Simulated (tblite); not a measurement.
# Frequency calculation, with input and output: C5H8O

- system: C5H8O, SMILES O=C1CCCC1
- method: GFN2-xTB harmonic vibrations, gas phase (tblite 0.8.0)

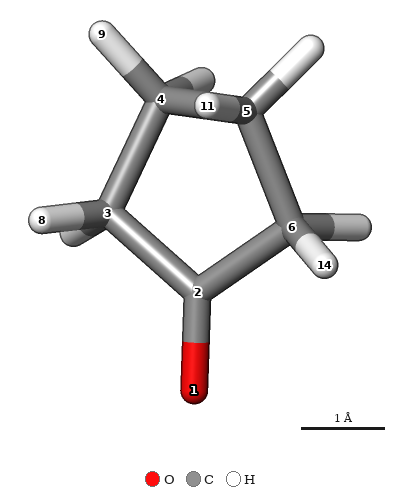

The structure as given in the input (stick view, seen at a tilt; atoms are numbered from 1 in the order of the input).

## Results in brief

| quantity | value |
| --- | --- |
| outcome | converged |
| total energy | −513.0155 eV |
| zero-point energy | 74.9440 kcal/mol |
| hardware | 1 CPU thread, shared host |
| peak memory | 0.19 GiB |

## Input file
```
{"job": {"kind": "ir", "xc": "GFN2-xTB", "basis": "xTB"}, "charge": 0, "multiplicity": 1}
O      1.088923     2.175239    -0.776595
C      0.576446     1.152123    -0.410921
C      1.302236    -0.132636    -0.068557
C      0.209172    -1.192354     0.034733
C     -1.010701    -0.408713     0.525281
C     -0.907944     0.921274    -0.215538
H      2.074818    -0.357200    -0.802716
H      1.796196     0.019197     0.894429
H      0.475663    -2.007109     0.706052
H      0.007514    -1.613524    -0.951644
H     -0.935243    -0.241137     1.600980
H     -1.945685    -0.929615     0.325494
H     -1.359771     0.855146    -1.208490
H     -1.372982     1.758364     0.303160
```

The first line tells a small driver script what to run in tblite; the rest is the geometry in Å.

Launched with:
```bash
OMP_NUM_THREADS=1 python <driver script> task.json out
```

## Output
```
mode    cm-1     km/mol
  1     100.7      8.56
  2     221.8      0.01
  3     449.2      2.21
  4     473.4     12.64
  5     556.4      3.38
  6     589.2      7.05
  7     741.0      3.30
  8     852.7      2.04
  9     854.6     18.24
 10     930.5      5.83
 11     955.7      0.02
 12     977.9      0.35
 13    1024.9     17.20
 14    1095.6      1.31
 15    1106.4      8.09
 16    1136.8    140.17
 17    1154.2      0.06
 18    1189.5      0.10
 19    1214.0      0.72
 20    1261.2      6.22
 21    1276.9      3.99
 22    1311.1      2.49
 23    1318.5      0.30
 24    1436.5      2.17
 25    1437.4     23.81
 26    1489.1      1.55
 27    1499.7      0.72
 28    1801.9    380.31
 29    2964.7      1.21
 30    2966.4      6.31
 31    2982.3      0.21
 32    2994.9     81.85
 33    3011.9     17.49
 34    3013.0     19.16
 35    3016.6     45.08
 36    3017.6     42.03
ZPE 313.566  H(298)-E 330.591  G(298)-E 239.353 kJ/mol  S 306.02 J/(mol K)
```

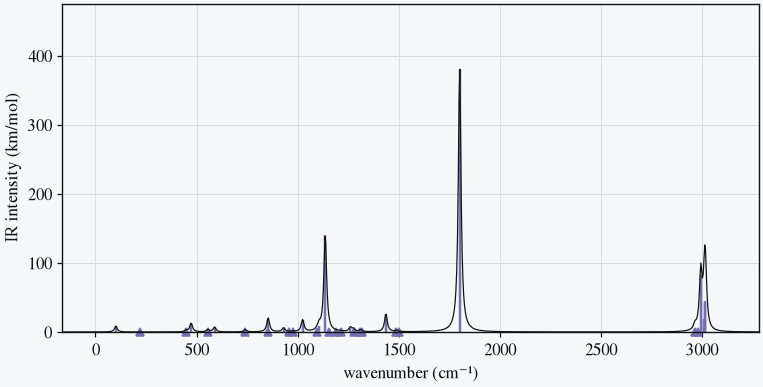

Harmonic infrared spectrum, unscaled: sticks (degenerate modes added up, dark ones marked on the axis) with a Lorentzian envelope of 16 cm⁻¹ full width, scaled to the tallest stick. 36 modes from 101 to 3018 cm⁻¹, none imaginary. The strongest line is at 1802 cm⁻¹ (380 km/mol).

The GFN2-xTB harmonic vibrations run behind this (14 atoms in its input) took 0.34 s (wall time) on one thread of Arm Neoverse V1. The machine was shared, so the time is rough.
